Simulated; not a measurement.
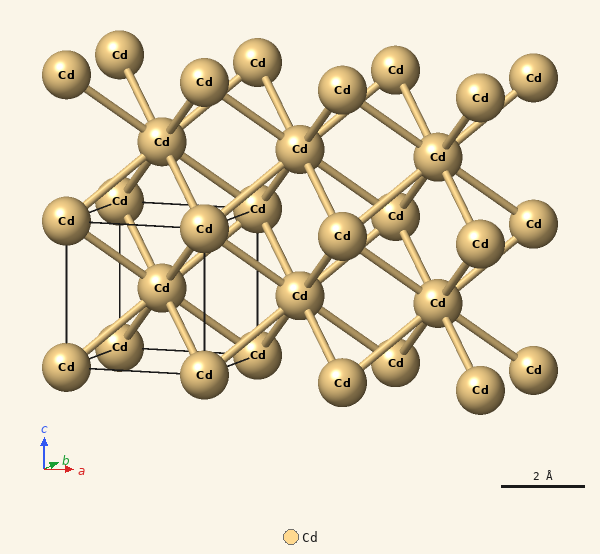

Figure 1. The input geometry (ball-and-stick view of the cell 2 times as large as that of the calculation, set on its symmetry axes, repeated 3 × 1 × 2, seen slightly off an axis). An atom can appear more than once, as a periodic image. Near neighbours in the periodic cell (some may lie outside the picture): Cd has 8 Cd at 3.11 Å.

## Geometry relaxation, with input and output: Cd

Cd (Im-3m, 1 atom in the cell), computed with DFT, PBE, PAW with the program's default frozen-core files, scalar-relativistic, no spin polarisation.

The structure was built on a prototype by a generator; it need not be a known phase. It belongs to a series of runs on one base structure; here: cell relaxed at zero pressure.

## Input
```yaml
crystal:
  lattice:
    - [-1.7942719145, 1.7942719145, 1.7942719145]
    - [1.7942719145, -1.7942719145, 1.7942719145]
    - [1.7942719145, 1.7942719145, -1.7942719145]
  atoms:
    - { symbol: Cd, position: [0.0, 0.0, 0.0] }
kpoints:
  mp_grid: { grid: [17, 17, 17] }
scf:
  occupations: { method: fermi_dirac, width: 0.05 }
hamiltonian:
  xc: pbe
  pseudopotentials: { kind: paw }
output:
  forces: true
  stress: true
relax:
  f_tol: 0.005
  max_steps: 40
  cell: {}
```

Run as:
```bash
dft run input.yaml --threads 1 --pin off --max-ram 2048MiB --backend cpu --events-out ev --progress --plain --runs-dir out
```

## Log
```
Engine: dft, aarch64-unknown-linux-gnu
Pseudopotentials: kind: paw
Pseudopotential: Cd, paw, valence charge 20, recommended cutoff 420 eV (normal), Cd.paw
Functional definition: PBE
  parameter kappa = 0.804
  parameter beta = 0.06672455060314922
  exchange = pbe_x(kappa = kappa, mu = beta*pi^2/3)
  correlation = pbe_c(beta = beta)
Crystal: 1 atoms, lattice volume = 23.106 Å³
Basis set: ecut = 420 eV, 429 PW (Γ), exchange–correlation on 48×48×48 points (8 copies of the dense FFT grid, shifted against one another)
Bands: 14, of which v1, the nominal top of the filled ones, is band 10 counted from 1 (9 counted from 0)
Symmetry: 48 space group operations
Space group: Im-3m (ITA 229), of the structure as read, at distance tolerance 2.8e-5 Å
k-points: 165 of 4913
Non-local potential: Cd, projectors of the file, l = 0: 3, l = 1: 2, l = 2: 2, l = 3: 1
PAW form: soft (Blöchl's): semilocal exchange-correlation on the pseudo side does not see the compensation charge
PAW one-centre angular grid: Cd, 590 points (default); XC on 64 Gauss nodes
Initial density: superposition of atomic densities (neutral atoms: chi_scale 0, normalization atom), corrected by the library's trained network
Initial wavefunctions: pseudopotential atomic-orbital guess
Functional: x = pbe(κ = 0.804, μ = 0.2195149727645171), c = pbe(β = 0.06672455060314922)
SCF iter   1: F=—  HF=-8254.396974 eV  |F-HF|=—  |Δ(HF+E_count)|=         —  Δρ=6.23e-4  dr2=7.89e-5  ethr=1.77e-3  ⟨swp⟩=5.5  Hψ=11883  notcnv=0
preconditioner: auto → Kerker (q_TF=auto, 2.663 Å⁻¹)  [metal: Δε(μ)=0.079 eV  Ē_g=16.167 eV  σ=0.050 eV  W_gap=0.37  n_scr=12 (ndim 8)  ℏωp=26.8 eV  f_vac=0.000  D(μ)=0.36/eV (n_scr^D=0)]
SCF iter   2: F=—  HF=-8254.397118 eV  |F-HF|=—  |Δ(HF+E_count)|=   1.43e-4  Δρ=3.86e-4  dr2=3.05e-5  ethr=3.95e-7  ⟨swp⟩=2.3  Hψ=4830  notcnv=0
SCF iter   3: F=—  HF=-8254.397128 eV  |F-HF|=—  |Δ(HF+E_count)|=   9.70e-6  Δρ=7.95e-5  dr2=1.04e-6  ethr=1.52e-7  ⟨swp⟩=2.0  Hψ=3085  notcnv=0
iter 4 did not close the SCF: its close was put off for the readings that it lacked (scf_convergence_deferred on its scf_iter line)
SCF iter   4: F=-8254.397128 eV  HF=-8254.397128 eV  |F-HF|=2.92e-8  |Δ(HF+E_count)|=   4.31e-7  Δρ=1.53e-5  dr2=3.30e-8  ethr=5.18e-9  ⟨swp⟩=2.3  Hψ=3029  notcnv=0
iter 5 did not close the SCF: its close was put off for the readings that it lacked (scf_convergence_deferred on its scf_iter line)
SCF iter   5: F=-8254.397128 eV  HF=-8254.397128 eV  |F-HF|=1.07e-9  |Δ(HF+E_count)|=   2.98e-8  Δρ=2.79e-6  dr2=1.29e-9  ethr=1.65e-10  ⟨swp⟩=2.8  Hψ=3302  notcnv=0
SCF iter   6: F=-8254.397128 eV  HF=-8254.397128 eV  |F-HF|=2.18e-11  |Δ(HF+E_count)|=   1.15e-9  Δρ=6.41e-7  dr2=7.03e-11  ethr=6.45e-12  ⟨swp⟩=1.0  Hψ=6281  notcnv=0
SCF 1 converged in 6 iterations: F = -8254.397128 eV  dr2 = 7.03e-11
  greatest PAW one-centre occupation: 1.000 electrons in one spin orbital (limit 2), on the Cd atom at site 0 (counted from 0), in its partial waves of l = 0
relax step   1: F+E_penalty+E_count = -8254.39712805 eV  Δ(F+E_penalty+E_count) = +0.000e0 eV  max|allowed force component| = 0.000e0 eV/Å  Δτ_max = 0.0000 Å  P = +0.482 GPa  Ω = 23.106 Å³  (6 SCF iters, dr2 threshold 1.00e-7 eV, accepted)
Crystal: 1 atoms, lattice volume = 23.337 Å³
Basis set: ecut = 420 eV, 459 PW (Γ), exchange–correlation on 48×48×48 points (8 copies of the dense FFT grid, shifted against one another)
Initial density: handed on by an earlier stage of this run
Initial wavefunctions: those handed on with the density
iter 1 solved again at ethr=1.90e-7 eV; its pass at ethr=3.10e-3 eV (dr2=3.81e-5 eV) is discarded
SCF iter   1: F=—  HF=-8254.397481 eV  |F-HF|=—  |Δ(HF+E_count)|=         —  Δρ=4.37e-4  dr2=5.32e-5  ethr=1.90e-7  ⟨swp⟩=2.1  Hψ=15552  notcnv=0
preconditioner: auto → Kerker (q_TF=auto, 2.659 Å⁻¹)  [metal: Δε(μ)=0.047 eV  Ē_g=16.096 eV  σ=0.050 eV  W_gap=0.23  n_scr=12 (ndim 8)  ℏωp=26.6 eV  f_vac=0.000  D(μ)=0.36/eV (n_scr^D=0)]
SCF iter   2: F=—  HF=-8254.397468 eV  |F-HF|=—  |Δ(HF+E_count)|=   1.32e-5  Δρ=2.00e-4  dr2=1.31e-5  ethr=1.90e-7  ⟨swp⟩=2.4  Hψ=3198  notcnv=0
SCF iter   3: F=—  HF=-8254.397464 eV  |F-HF|=—  |Δ(HF+E_count)|=   3.25e-6  Δρ=7.80e-5  dr2=1.63e-6  ethr=6.53e-8  ⟨swp⟩=2.0  Hψ=3080  notcnv=0
SCF iter   4: F=-8254.397464 eV  HF=-8254.397464 eV  |F-HF|=1.09e-8  |Δ(HF+E_count)|=   1.69e-8  Δρ=2.10e-5  dr2=5.93e-8  ethr=5.00e-10  ⟨swp⟩=2.8  Hψ=8151  notcnv=0
SCF 2 converged in 4 iterations: F = -8254.397464 eV  dr2 = 5.93e-8
relax step   2: F+E_penalty+E_count = -8254.39746433 eV  Δ(F+E_penalty+E_count) = -3.363e-4 eV  max|allowed force component| = 0.000e0 eV/Å  Δτ_max = 0.0000 Å  P = +0.108 GPa  Ω = 23.337 Å³  energy of the carried Pulay correction = -8.513e-5 eV  (4 SCF iters, dr2 threshold 1.00e-7 eV, accepted)
Crystal: 1 atoms, lattice volume = 23.404 Å³
iter 1 solved again at ethr=1.52e-8 eV; its pass at ethr=3.10e-3 eV (dr2=3.04e-6 eV) is discarded
SCF iter   1: F=—  HF=-8254.397464 eV  |F-HF|=—  |Δ(HF+E_count)|=         —  Δρ=1.19e-4  dr2=4.25e-6  ethr=1.52e-8  ⟨swp⟩=2.1  Hψ=15401  notcnv=0
preconditioner: auto → Kerker (q_TF=auto, 2.658 Å⁻¹)  [metal: Δε(μ)=0.039 eV  Ē_g=16.071 eV  σ=0.050 eV  W_gap=0.19  n_scr=12 (ndim 8)  ℏωp=26.6 eV  f_vac=0.000  D(μ)=0.36/eV (n_scr^D=0)]
SCF iter   2: F=—  HF=-8254.397463 eV  |F-HF|=—  |Δ(HF+E_count)|=   1.10e-6  Δρ=6.22e-5  dr2=1.23e-6  ethr=1.52e-8  ⟨swp⟩=2.5  Hψ=3212  notcnv=0
SCF iter   3: F=—  HF=-8254.397463 eV  |F-HF|=—  |Δ(HF+E_count)|=   2.07e-7  Δρ=2.30e-5  dr2=1.47e-7  ethr=6.17e-9  ⟨swp⟩=1.9  Hψ=3054  notcnv=0
SCF iter   4: F=-8254.397463 eV  HF=-8254.397463 eV  |F-HF|=4.53e-10  |Δ(HF+E_count)|=   1.21e-8  Δρ=5.68e-6  dr2=4.53e-9  ethr=1.45e-10  ⟨swp⟩=4.0  Hψ=7091  notcnv=0
SCF 3 converged in 4 iterations: F = -8254.397463 eV  dr2 = 4.53e-9
relax step   3: F+E_penalty+E_count = -8254.39746311 eV  Δ(F+E_penalty+E_count) = +1.220e-6 eV  max|allowed force component| = 0.000e0 eV/Å  Δτ_max = 0.0000 Å  P = +0.004 GPa  Ω = 23.404 Å³  energy of the carried Pulay correction = -1.097e-4 eV  (4 SCF iters, dr2 threshold 2.90e-8 eV, accepted)
Initial wavefunctions: pseudopotential atomic-orbital guess (no wavefunctions were taken with the density)
iter 1 solved again at ethr=8.64e-10 eV; its pass at ethr=3.10e-3 eV (dr2=1.73e-7 eV) is discarded
SCF iter   1: F=—  HF=-8254.397570 eV  |F-HF|=—  |Δ(HF+E_count)|=         —  Δρ=3.64e-5  dr2=6.19e-8  ethr=8.64e-10  ⟨swp⟩=3.5  Hψ=18585  notcnv=0
preconditioner: auto → Kerker (q_TF=auto, 2.658 Å⁻¹)  [metal: Δε(μ)=0.039 eV  Ē_g=16.069 eV  σ=0.050 eV  W_gap=0.19  n_scr=12 (ndim 8)  ℏωp=26.6 eV  f_vac=0.000  D(μ)=0.36/eV (n_scr^D=0)]
SCF iter   2: F=—  HF=-8254.397570 eV  |F-HF|=—  |Δ(HF+E_count)|=   2.11e-7  Δρ=1.66e-5  dr2=1.27e-8  ethr=3.09e-10  ⟨swp⟩=2.8  Hψ=4419  notcnv=0
SCF iter   3: F=—  HF=-8254.397570 eV  |F-HF|=—  |Δ(HF+E_count)|=   1.26e-8  Δρ=5.10e-6  dr2=2.23e-9  ethr=6.37e-11  ⟨swp⟩=2.9  Hψ=3953  notcnv=0
SCF iter   4: F=—  HF=-8254.397570 eV  |F-HF|=—  |Δ(HF+E_count)|=   1.13e-9  Δρ=6.55e-7  dr2=7.28e-11  ethr=1.12e-11  ⟨swp⟩=2.1  Hψ=3237  notcnv=0
SCF iter   5: F=-8254.397570 eV  HF=-8254.397570 eV  |F-HF|=1.82e-12  |Δ(HF+E_count)|=  3.64e-11  Δρ=1.21e-7  dr2=3.16e-12  ethr=1.00e-12  ⟨swp⟩=4.7  Hψ=8119  notcnv=0
SCF 4 converged in 5 iterations: F = -8254.397570 eV  dr2 = 3.16e-12
relax step   4: F+E_penalty+E_count = -8254.39757021 eV  Δ(F+E_penalty+E_count) = -1.071e-4 eV  max|allowed force component| = 0.000e0 eV/Å  Δτ_max = 0.0000 Å  P = +0.002 GPa  Ω = 23.404 Å³  stress off target by 1.70e-3 GPa  SCF on the basis re-selected at this cell (its energy is not comparable with the rows above)  (5 SCF iters)
```

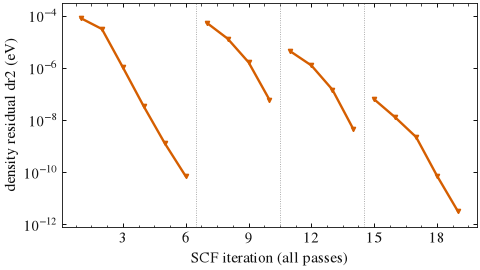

Figure 2. Convergence of the self-consistent field: density residual dr2 against the SCF iteration. The dotted lines part the SCF passes of the relaxation: geometry steps, rejected trials and re-solves on a re-selected basis. The passes take 6, 4, 4 and 5 iterations.

```
basis re-selected at this cell: Δ(F+E_penalty+E_count) = -1.071e-4 eV, ΔP = -0.002 GPa vs the last step (what re-selecting the basis moved, of the pressure what is left beyond the Pulay correction that the steps carried, after the strain that the cell walked since its last selection, with what the two solves' SCF thresholds leave and, on support functions, any second-order correction that the steps lacked; it is no measure of the basis error at this ecutwfc). This SCF's stress stands 1.70e-3 GPa from its target on what of the cell is left free (relax.cell.stress_tol is 5.00e-2 GPa) and its largest allowed force component is 0.00e0 eV/Å (relax.f_tol is 5.00e-3 eV/Å): within both
SCF converged after 5 iterations
Free energy (F): -8254.397570 eV
Harris-Foulkes:  -8254.397570 eV  (|F-HF|=1.82e-12)
Internal energy: -8254.394592 eV  (E = F + TS)
E sigma→0 (E₀):  -8254.396081 eV
Entropy (-TS):   -0.002978 eV (-2.978 meV/atom)
Fermi energy:    13.198865 eV
--- Per-component energies (eV) ---
  E_band       = -419.549726
  E_kinetic    = 504.677648
  E_local      = -3052.007091  (includes V_loc(G=0)·N_el)
  E_nonlocal   = 32.161323
  E_hartree    = 1428.137023
  E_xc         = -176.867701
  E_vxc        = -221.800228  (∫ρ·V_xc dr)
  E_paw        = -4082.335084  (= ΣΔE_a)
  E_vpaw       = -538.855343  (= ΣTr[D̂ρ^β])
  E_aug_tail   = 0.000014  (compensation charges beyond the density's cutoff)
  E_ewald      = -2908.160722
  E_smearing   = -0.002978  (= −TS)
  E_closure    = -0.000000  (closes the sum)
  Σ components = -8254.397570   (vs F -8254.397570, Δ=0.00e0)
--- Forces (eV/Å), atoms counted from 1 ---
  atom   1  Cd     0.00000000    -0.00000000     0.00000000
  max |Σ_I F_I| component: 9.86e-31 eV/Å
--- Stress (GPa, compression-positive) ---
        0.001698      -0.000000       0.000000
        0.000000       0.001698       0.000000
        0.000000       0.000000       0.001698
  P = ⅓ Tr σ = 0.0017 GPa (0.017 kbar)
--- Relaxed structure (3 steps of the walk, 3 accepted, 1 SCFs on fresh bases) ---
  F+E_penalty+E_count = -8254.39757021 eV   max|allowed force component| = 0.000e0 eV/Å   (the final SCF, on the basis selected at the relaxed cell)
  cell:  # Å, volume = 23.4040 Å³
    - [-1.801952384739233, 1.801952384739233, 1.801952384739233]
    - [1.801952384739233, -1.801952384739233, 1.801952384739233]
    - [1.801952384739233, 1.801952384739233, -1.801952384739233]
  atoms:
    - { symbol: Cd, position: [0.0, 0.0, 0.0] }
```

## Trajectory as extended XYZ (Å, eV, eV/Å), 4 frames, from step=1 to step=4
```
1
Lattice="-1.7943 1.7943 1.7943 1.7943 -1.7943 1.7943 1.7943 1.7943 -1.7943" Properties=species:S:1:pos:R:3:forces:R:3 step=1 energy=-8254.39713 pressure_GPa=0.48
Cd    0.0000    0.0000    0.0000    0.0000   0.0000   0.0000
1
Lattice="-1.8002 1.8002 1.8002 1.8002 -1.8002 1.8002 1.8002 1.8002 -1.8002" Properties=species:S:1:pos:R:3:forces:R:3 step=2 energy=-8254.39746 pressure_GPa=0.11
Cd    0.0000    0.0000    0.0000    0.0000   0.0000   0.0000
1
Lattice="-1.8020 1.8020 1.8020 1.8020 -1.8020 1.8020 1.8020 1.8020 -1.8020" Properties=species:S:1:pos:R:3:forces:R:3 step=3 energy=-8254.39746 pressure_GPa=0.00
Cd    0.0000    0.0000    0.0000    0.0000   0.0000   0.0000
1
Lattice="-1.8020 1.8020 1.8020 1.8020 -1.8020 1.8020 1.8020 1.8020 -1.8020" Properties=species:S:1:pos:R:3:forces:R:3 step=4 energy=-8254.39757 pressure_GPa=0.00
Cd    0.0000    0.0000    0.0000    0.0000   0.0000   0.0000
```

## Key numbers

| quantity | value |
| --- | --- |
| outcome | converged |
| space group (tolerance 0.01 Å) | Im-3m (229) |
| electrons treated | 20 |
| free energy | −8254.3976 eV |
| Fermi energy | 13.199 eV |
| pressure | 0.00 GPa |
| final volume | 23.40 Å³ |
| largest force (length of the vector) at the end | under 0.001 eV/Å |
| final cell | a = 3.121 Å, b = 3.121 Å, c = 3.121 Å, α = 109.47°, β = 109.47°, γ = 109.47° |
| hardware | 1 thread of Arm Neoverse V1, 112 GiB of memory available, shared host |
| wall time | 11 s |
| peak memory | 0.32 GiB |
